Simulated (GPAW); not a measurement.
Property calculation, with input and output: SiHBrF$_{2}$

SiHBrF$_{2}$, computed with RPBE/dzp, scalar-relativistic datasets (GPAW 26.7.0).

The geometry comes from this level: PBE0-D4/def2-TZVP.

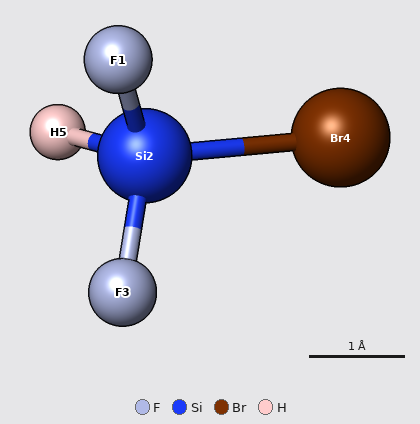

Figure 1. The structure as given in the input (ball-and-stick view, seen at a tilt; atoms are numbered from 1 in the order of the input).

The input (BrF2HSi.py)
```python
import numpy as np
from ase import Atoms
from ase.units import Debye
from gpaw import GPAW

mol = Atoms("FSiFBrH",
    positions=[[ -0.224900,  -0.396300,   1.531900],
               [  0.124200,   0.002500,   0.045800],
               [  0.210200,   1.576700,  -0.017200],
               [ -1.476800,  -0.678900,  -1.271900],
               [  1.417200,  -0.577700,  -0.330000]])
mol.center(vacuum=4.5)

calculator = GPAW(mode="lcao", basis="dzp", h=0.2, xc="RPBE", maxiter=100, txt="-")
mol.calc = calculator

energy = mol.get_potential_energy()
print(f"Energy                  {energy:.5f} eV")
forces = mol.get_forces()
print("Forces (eV/Ang)")
for symbol, f in zip(mol.symbols, forces):
    print(f'{symbol:2} {f[0]:9.4f} {f[1]:9.4f} {f[2]:9.4f}')
dipole = mol.get_dipole_moment() / Debye
print(f"Dipole: {np.linalg.norm(dipole):.3f} D")
homo, lumo = calculator.get_homo_lumo()
print(f"HOMO = {homo:.3f} eV")
print(f"LUMO = {lumo:.3f} eV")
print(f"Gap: {lumo - homo:.3f} eV")
```

Hardware: 1 thread of Arm Neoverse V1, 24 GiB of memory available, shared host.

Launch command:
```bash
OMP_NUM_THREADS=1 python BrF2HSi.py
```

What the program printed
```
__  _  _
 | _ |_)|_||  |
 |__||  | ||/\| - 26.7.0

units:  Angstrom and eV
cores:  1
OpenMP: False

Versions:
  Python: 3.12.14
  ASE:    3.29.0
  Numpy:  2.5.5
  Scipy:  1.18.1
  Libxc:  7.0.0

        _gpaw.cpython-312-aarch64-linux-gnu.so

Input parameters:
  mode=LCAO(),
  basis={'default': 'dzp'},
  h=0.2,
  maxiter=100,
  xc=XC(name='RPBE')
        .----------------------------.
       /|                            |
      / |                            |
     /  |                            |
    /   |                            |
   /    |                            |
  /     |                            |
 *      |                            |
 |      |                            |
 |      |         F                  |
 |      |           F                |
 |      |          Si                |
 |      |             H              |
 |      |      Br                    |
 |      .----------------------------.
 |     /                            /
 |    /                            /
 |   /                            /
 |  /                            /
 | /                            /
 |/                            /
 *----------------------------*

Atoms  # Å, Bohr magnetons
|   | symbol |        x |        y |        z |    initial magnetic moments |
|---|--------|----------|----------|----------|-----------------------------|
| 0 |      F | 5.751900 | 4.782600 | 7.303800 | ( 0.0000,  0.0000,  0.0000) |
| 1 |     Si | 6.101000 | 5.181400 | 5.817700 | ( 0.0000,  0.0000,  0.0000) |
| 2 |      F | 6.187000 | 6.755600 | 5.754700 | ( 0.0000,  0.0000,  0.0000) |
| 3 |     Br | 4.500000 | 4.500000 | 4.500000 | ( 0.0000,  0.0000,  0.0000) |
| 4 |      H | 7.394000 | 4.601200 | 5.441900 | ( 0.0000,  0.0000,  0.0000) |

Unit cell  # Å
| periodic |         x |         y |         z |   lengths |    angles |
|----------|-----------|-----------|-----------|-----------|-----------|
|       no | 11.894000 |  0.000000 |  0.000000 | 11.894000 | 90.000000 |
|       no |  0.000000 | 11.255600 |  0.000000 | 11.255600 | 90.000000 |
|       no |  0.000000 |  0.000000 | 11.803800 | 11.803800 | 90.000000 |

Number of symmetries: 1
Symmetry operations  # r_c * U_cc + t_c -> r_c
|   | kind |            matrix            |
|---|------|------------------------------|
| 0 |  E   |  1, 0, 0,  0, 1, 0,  0, 0, 1 |

BZ-sampling:
  Number of BZ points: 1
  Number of IBZ points: 1

  Monkhorst-Pack size: [1, 1, 1]
  Monkhorst-Pack shift: [0, 0, 0]

K-points  # in reciprocal-cell coordinates
|   |                                coordinates |     weight |
|---|--------------------------------------------|------------|
| 0 | (  0.00000000,   0.00000000,   0.00000000) | 1.00000000 |

basis functions: 57
Spin-components: 1 (collinear spins)
Bands:           17
Projectors:      23
Spin-degeneracy: 2
Datatype:        <class 'float'>

  Storage: CPU
  Wave functions: 7_752 bytes (7_752 per core)

Parallelization:
  kpt:    1
  domain: 1
  band:   1

Density:
  Valence electrons: 26.0
  Components: 1
  Grid points: [60 56 60]
  Charge: 0.0  # |e|

Potential:
  Grid points: [60 56 60]

species:
  F:
    name:    Fluorine
    Z:       9.0
    valence: 7
    core:    2
    charge:  0.0  # [|e|]
    file:    F.RPBE.gz
    compensation charges:
      type: gauss
      rc: 0.20  # [Å]
      lmax: 2
    cutoffs:
      filter: 1.14  # [Å]
      core: 0.74  # [Å]
    projectors
    | kind |    occ | energy [eV] | rcut [Å] |
    |------|--------|-------------|----------|
    |   2s |  2.000 |     -29.979 |    0.635 |
    |   2p |  5.000 |     -11.057 |    0.635 |
    |    s |        |      -2.768 |    0.635 |
    |    p |        |      16.154 |    0.635 |
    |    d |        |       0.000 |    0.635 |

    LCAO basis set for F:
      Name: dzp
      File: F.dzp.basis.gz
      Number of radial functions: 5
      Number of spherical harmonics: 13
        l=0, rc=3.8594 Bohr: 2s-sz confined orbital
        l=1, rc=4.8750 Bohr: 2p-sz confined orbital
        l=0, rc=2.0156 Bohr: 2s-dz split-valence wave
        l=1, rc=2.6094 Bohr: 2p-dz split-valence wave
        l=2, rc=4.8750 Bohr: d-type Gaussian polarization
      Number of RI-basis functions 0

  Si:
    name:    Silicon
    Z:       14.0
    valence: 4
    core:    10
    charge:  0.0  # [|e|]
    file:    Si.RPBE.gz
    compensation charges:
      type: gauss
      rc: 0.33  # [Å]
      lmax: 2
    cutoffs:
      filter: 1.86  # [Å]
      core: 2.06  # [Å]
    projectors
    | kind |    occ | energy [eV] | rcut [Å] |
    |------|--------|-------------|----------|
    |   3s |  2.000 |     -10.793 |    1.058 |
    |   3p |  2.000 |      -4.075 |    1.058 |
    |    s |        |      16.418 |    1.058 |
    |    p |        |      23.136 |    1.058 |
    |    d |        |       0.000 |    1.058 |

    LCAO basis set for Si:
      Name: dzp
      File: Si.dzp.basis.gz
      Number of radial functions: 5
      Number of spherical harmonics: 13
        l=0, rc=6.8594 Bohr: 3s-sz confined orbital
        l=1, rc=9.0625 Bohr: 3p-sz confined orbital
        l=0, rc=3.8906 Bohr: 3s-dz split-valence wave
        l=1, rc=5.2344 Bohr: 3p-dz split-valence wave
        l=2, rc=9.0625 Bohr: d-type Gaussian polarization
      Number of RI-basis functions 0

  Br:
    name:    Bromine
    Z:       35.0
    valence: 7
    core:    28
    charge:  0.0  # [|e|]
    file:    Br.RPBE.gz
    compensation charges:
      type: gauss
      rc: 0.35  # [Å]
      lmax: 2
    cutoffs:
      filter: 1.98  # [Å]
      core: 2.38  # [Å]
    projectors
    | kind |    occ | energy [eV] | rcut [Å] |
    |------|--------|-------------|----------|
    |   4s |  2.000 |     -20.068 |    1.111 |
    |   4p |  5.000 |      -7.830 |    1.111 |
    |    s |        |       7.144 |    1.111 |
    |    p |        |      19.381 |    1.111 |
    |    d |        |       0.000 |    1.111 |

    LCAO basis set for Br:
      Name: dzp
      File: Br.dzp.basis.gz
      Number of radial functions: 5
      Number of spherical harmonics: 13
        l=0, rc=5.3594 Bohr: 4s-sz confined orbital
        l=1, rc=6.8125 Bohr: 4p-sz confined orbital
        l=0, rc=2.9375 Bohr: 4s-dz split-valence wave
        l=1, rc=3.8906 Bohr: 4p-dz split-valence wave
        l=2, rc=6.8125 Bohr: d-type Gaussian polarization
      Number of RI-basis functions 0

  H:
    name:    Hydrogen
    Z:       1.0
    valence: 1
    core:    0
    charge:  0.0  # [|e|]
    file:    H.RPBE.gz
    compensation charges:
      type: gauss
      rc: 0.15  # [Å]
      lmax: 2
    cutoffs:
      filter: 0.85  # [Å]
      core: 0.53  # [Å]
    projectors
    | kind |    occ | energy [eV] | rcut [Å] |
    |------|--------|-------------|----------|
    |   1s |  1.000 |      -6.572 |    0.476 |
    |    s |        |      20.639 |    0.476 |
    |    p |        |       0.000 |    0.476 |

    LCAO basis set for H:
      Name: dzp
      File: H.dzp.basis.gz
      Number of radial functions: 3
      Number of spherical harmonics: 5
        l=0, rc=6.4219 Bohr: 1s-sz confined orbital
        l=0, rc=3.6094 Bohr: 1s-dz split-valence wave
        l=1, rc=6.4219 Bohr: p-type Gaussian polarization
      Number of RI-basis functions 0

Reference energy: -84243.967494  # eV

eigensolver:
  <gpaw.new.lcao.eigensolver.LCAOEigensolver object at 0xeb078a972c60>
density mixing:
  MSR1-Mixer
  Pratt-step length: 0.05
  Maximum mixing coefficient: 0.75
  Old densities: 10
  SVD Regularization: 0.005
  Good broyden scale: 1.0
  Trust region scale: 1.0
  Backstep threshold: 4.0
  History deletion threshold: 6.0
  Fourier metric: weight=20.0, sigma=0.015

occupation numbers:
  # Zero width

FastPoissonSolver using
    Stencil: 6*3+1=19 point O(h^6) finite-difference Laplacian
    FFT axes: []
    FST axes: [np.int64(1), np.int64(0), np.int64(2)]

xc functional:
  name: RPBE with 2 nearest neighbor stencil
interpolation: tri-quintic # 5. degree polynomial

        .----------------------------.
       /|                            |
      / |                            |
     /  |                            |
    /   |                            |
   /    |                            |
  /     |                            |
 *      |                            |
 |      |                            |
 |      |         F                  |
 |      |           F                |
 |      |          Si                |
 |      |             H              |
 |      |      Br                    |
 |      .----------------------------.
 |     /                            /
 |    /                            /
 |   /                            /
 |  /                            /
 | /                            /
 |/                            /
 *----------------------------*

Atoms  # Å, Bohr magnetons
|   | symbol |        x |        y |        z |    initial magnetic moments |
|---|--------|----------|----------|----------|-----------------------------|
| 0 |      F | 5.751900 | 4.782600 | 7.303800 | ( 0.0000,  0.0000,  0.0000) |
| 1 |     Si | 6.101000 | 5.181400 | 5.817700 | ( 0.0000,  0.0000,  0.0000) |
| 2 |      F | 6.187000 | 6.755600 | 5.754700 | ( 0.0000,  0.0000,  0.0000) |
| 3 |     Br | 4.500000 | 4.500000 | 4.500000 | ( 0.0000,  0.0000,  0.0000) |
| 4 |      H | 7.394000 | 4.601200 | 5.441900 | ( 0.0000,  0.0000,  0.0000) |

Unit cell  # Å
| periodic |         x |         y |         z |   lengths |    angles |
|----------|-----------|-----------|-----------|-----------|-----------|
|       no | 11.894000 |  0.000000 |  0.000000 | 11.894000 | 90.000000 |
|       no |  0.000000 | 11.255600 |  0.000000 | 11.255600 | 90.000000 |
|       no |  0.000000 |  0.000000 | 11.803800 | 11.803800 | 90.000000 |

Number of symmetries: 1
Symmetry operations  # r_c * U_cc + t_c -> r_c
|   | kind |            matrix            |
|---|------|------------------------------|
| 0 |  E   |  1, 0, 0,  0, 1, 0,  0, 0, 1 |

BZ-sampling:
  Number of BZ points: 1
  Number of IBZ points: 1

  Monkhorst-Pack size: [1, 1, 1]
  Monkhorst-Pack shift: [0, 0, 0]

K-points  # in reciprocal-cell coordinates
|   |                                coordinates |     weight |
|---|--------------------------------------------|------------|
| 0 | (  0.00000000,   0.00000000,   0.00000000) | 1.00000000 |

basis functions: 57
Spin-components: 1 (collinear spins)
Bands:           17
Projectors:      23
Spin-degeneracy: 2
Datatype:        <class 'float'>

  Storage: CPU
  Wave functions: 7_752 bytes (7_752 per core)

Parallelization:
  kpt:    1
  domain: 1
  band:   1

Density:
  Valence electrons: 26.0
  Components: 1
  Grid points: [60 56 60]
  Charge: 0.0  # |e|

Potential:
  Grid points: [60 56 60]

species:
  F:
    name:    Fluorine
    Z:       9.0
    valence: 7
    core:    2
    charge:  0.0  # [|e|]
    file:    F.RPBE.gz
    compensation charges:
      type: gauss
      rc: 0.20  # [Å]
      lmax: 2
    cutoffs:
      filter: 1.14  # [Å]
      core: 0.74  # [Å]
    projectors
    | kind |    occ | energy [eV] | rcut [Å] |
    |------|--------|-------------|----------|
    |   2s |  2.000 |     -29.979 |    0.635 |
    |   2p |  5.000 |     -11.057 |    0.635 |
    |    s |        |      -2.768 |    0.635 |
    |    p |        |      16.154 |    0.635 |
    |    d |        |       0.000 |    0.635 |

    LCAO basis set for F:
      Name: dzp
      File: F.dzp.basis.gz
      Number of radial functions: 5
      Number of spherical harmonics: 13
        l=0, rc=3.8594 Bohr: 2s-sz confined orbital
        l=1, rc=4.8750 Bohr: 2p-sz confined orbital
        l=0, rc=2.0156 Bohr: 2s-dz split-valence wave
        l=1, rc=2.6094 Bohr: 2p-dz split-valence wave
        l=2, rc=4.8750 Bohr: d-type Gaussian polarization
      Number of RI-basis functions 0

  Si:
    name:    Silicon
    Z:       14.0
    valence: 4
    core:    10
    charge:  0.0  # [|e|]
    file:    Si.RPBE.gz
    compensation charges:
      type: gauss
      rc: 0.33  # [Å]
      lmax: 2
    cutoffs:
      filter: 1.86  # [Å]
      core: 2.06  # [Å]
    projectors
    | kind |    occ | energy [eV] | rcut [Å] |
    |------|--------|-------------|----------|
    |   3s |  2.000 |     -10.793 |    1.058 |
    |   3p |  2.000 |      -4.075 |    1.058 |
    |    s |        |      16.418 |    1.058 |
    |    p |        |      23.136 |    1.058 |
    |    d |        |       0.000 |    1.058 |

    LCAO basis set for Si:
      Name: dzp
      File: Si.dzp.basis.gz
      Number of radial functions: 5
      Number of spherical harmonics: 13
        l=0, rc=6.8594 Bohr: 3s-sz confined orbital
        l=1, rc=9.0625 Bohr: 3p-sz confined orbital
        l=0, rc=3.8906 Bohr: 3s-dz split-valence wave
        l=1, rc=5.2344 Bohr: 3p-dz split-valence wave
        l=2, rc=9.0625 Bohr: d-type Gaussian polarization
      Number of RI-basis functions 0

  Br:
    name:    Bromine
    Z:       35.0
    valence: 7
    core:    28
    charge:  0.0  # [|e|]
    file:    Br.RPBE.gz
    compensation charges:
      type: gauss
      rc: 0.35  # [Å]
      lmax: 2
    cutoffs:
      filter: 1.98  # [Å]
      core: 2.38  # [Å]
    projectors
    | kind |    occ | energy [eV] | rcut [Å] |
    |------|--------|-------------|----------|
    |   4s |  2.000 |     -20.068 |    1.111 |
    |   4p |  5.000 |      -7.830 |    1.111 |
    |    s |        |       7.144 |    1.111 |
    |    p |        |      19.381 |    1.111 |
    |    d |        |       0.000 |    1.111 |

    LCAO basis set for Br:
      Name: dzp
      File: Br.dzp.basis.gz
      Number of radial functions: 5
      Number of spherical harmonics: 13
        l=0, rc=5.3594 Bohr: 4s-sz confined orbital
        l=1, rc=6.8125 Bohr: 4p-sz confined orbital
        l=0, rc=2.9375 Bohr: 4s-dz split-valence wave
        l=1, rc=3.8906 Bohr: 4p-dz split-valence wave
        l=2, rc=6.8125 Bohr: d-type Gaussian polarization
      Number of RI-basis functions 0

  H:
    name:    Hydrogen
    Z:       1.0
    valence: 1
    core:    0
    charge:  0.0  # [|e|]
    file:    H.RPBE.gz
    compensation charges:
      type: gauss
      rc: 0.15  # [Å]
      lmax: 2
    cutoffs:
      filter: 0.85  # [Å]
      core: 0.53  # [Å]
    projectors
    | kind |    occ | energy [eV] | rcut [Å] |
    |------|--------|-------------|----------|
    |   1s |  1.000 |      -6.572 |    0.476 |
    |    s |        |      20.639 |    0.476 |
    |    p |        |       0.000 |    0.476 |

    LCAO basis set for H:
      Name: dzp
      File: H.dzp.basis.gz
      Number of radial functions: 3
      Number of spherical harmonics: 5
        l=0, rc=6.4219 Bohr: 1s-sz confined orbital
        l=0, rc=3.6094 Bohr: 1s-dz split-valence wave
        l=1, rc=6.4219 Bohr: p-type Gaussian polarization
      Number of RI-basis functions 0

Reference energy: -84243.967494  # eV

eigensolver:
  <gpaw.new.lcao.eigensolver.LCAOEigensolver object at 0xeb078a877dd0>
density mixing:
  MSR1-Mixer
  Pratt-step length: 0.05
  Maximum mixing coefficient: 0.75
  Old densities: 10
  SVD Regularization: 0.005
  Good broyden scale: 1.0
  Trust region scale: 1.0
  Backstep threshold: 4.0
  History deletion threshold: 6.0
  Fourier metric: weight=20.0, sigma=0.015

occupation numbers:
  # Zero width

FastPoissonSolver using
    Stencil: 6*3+1=19 point O(h^6) finite-difference Laplacian
    FFT axes: []
    FST axes: [np.int64(1), np.int64(0), np.int64(2)]

xc functional:
  name: RPBE with 2 nearest neighbor stencil
interpolation: tri-quintic # 5. degree polynomial

Initialization done in: 8.708 s

convergence criteria:
- Maximum [total energy] change in last 3 cyles: 0.0005 eV / valence electron
- Maximum integral of absolute [dens]ity change: 0.0001 electrons / valence electron
- Maximum integral of absolute [eigenst]ate change: 4e-08 eV^2 / valence electron
maximum number of iterations: 100

SCF iterations
|iter     |     time |      energy | eigst |  dens |
|---------|----------|-------------|-------|-------|
|iter:   1| 00:00:09 |  -20.501807 |      c|       |
|iter:   2| 00:00:09 |  -20.270997 |      c| -1.01 |
|iter:   3| 00:00:10 |  -19.487043 |      c| -1.05 |
|iter:   4| 00:00:10 |  -19.486736 |      c| -1.56 |
|iter:   5| 00:00:11 |  -19.486489c|      c| -1.95 |
|iter:   6| 00:00:11 |  -19.486606c|      c| -2.64 |
|iter:   7| 00:00:12 |  -19.486606c|      c| -3.42 |
|iter:   8| 00:00:12 |  -19.486605c|      c| -3.94 |
|iter:   9| 00:00:13 |  -19.486605c|      c| -4.57c|

Converged in 9 steps
SCF loop duration: 3.985 s (0.443 s/step)
Energy contributions relative to reference atoms: (reference = -84243.967494)

Energy contributions:
  Kinetic:          40.517366
  Coulomb:         -37.422305
  Zero:              0.748445
  External:          0.000000
  Xc:              -23.330111
  Entropy:           0.000000
  Spinorbit:         0.000000
  ----------------------------
  Free energy:     -19.486605
  Extrapolated:    -19.486605

dipole moment: (0.103178, -0.132533, -0.139380)  # |e|*Ang

Fermi level: -3.761
Eigenvalues  # (at kpt = [0.000, 0.000, 0.000])
| band index |      eig [eV] | occ [0-2] |
|------------|---------------|-----------|
|          0 |       -30.493 |     2.000 |
|        ... |               |           |
|          5 |       -11.632 |     2.000 |
|          6 |       -11.382 |     2.000 |
|          7 |       -10.315 |     2.000 |
|          8 |       -10.071 |     2.000 |
|          9 |       -10.003 |     2.000 |
|         10 |        -8.690 |     2.000 |
|         11 |        -7.457 |     2.000 |
|         12 |        -7.442 |     2.000 |
|         13 |        -0.081 |     0.000 |
|         14 |         0.256 |     0.000 |
|         15 |         0.676 |     0.000 |
|         16 |         2.551 |     0.000 |

Gap: 7.361 eV
Transition (v -> c):
  (s=0, k=0, n=12, [0.00, 0.00, 0.00]) -> (s=0, k=0, n=13, [0.00, 0.00, 0.00])
No difference between direct/indirect transitions
vacuum-level: 0.000  # V
Energy                  -19.48661 eV

Forces  # eV/Ang
|        x |        y |        z |
|----------|----------|----------|
| -0.43614 | -0.62822 |  2.04703 |  # F    0
|  0.29190 | -1.13695 | -1.35017 |  # Si   1
|  0.11730 |  2.07068 | -0.14041 |  # F    2
| -0.45857 | -0.22601 | -0.41475 |  # Br   3
|  0.43052 | -0.20064 | -0.12764 |  # H    4

Force computation time: 0.146  # s
Forces (eV/Ang)
F    -0.4361   -0.6282    2.0470
Si    0.2919   -1.1370   -1.3502
F     0.1173    2.0707   -0.1404
Br   -0.4586   -0.2260   -0.4147
H     0.4305   -0.2006   -0.1276
Dipole: 1.048 D
HOMO = -7.442 eV
LUMO = -0.081 eV
Gap: 7.361 eV
```

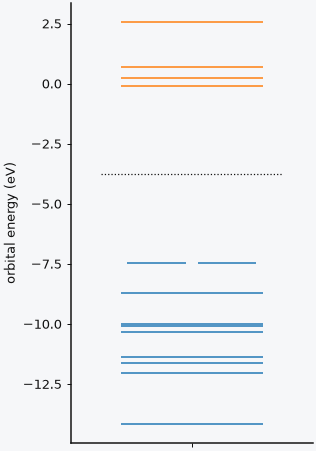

Figure 2. Orbital energies near the frontier; the dotted line parts filled from empty levels, and levels within 0.02 eV of each other stand side by side. Highest filled −7.44 eV, lowest empty −0.08 eV, 7.36 eV apart.

Results in brief

```tsv
quantity	value
outcome	converged
energy relative to the program's reference atoms	−19.4866 eV
basis functions	57
largest force	2.185 eV/Å
HOMO	−7.44 eV
LUMO	−0.08 eV
dipole moment	1.05 D
wall time	14 s
peak memory	0.51 GiB
```
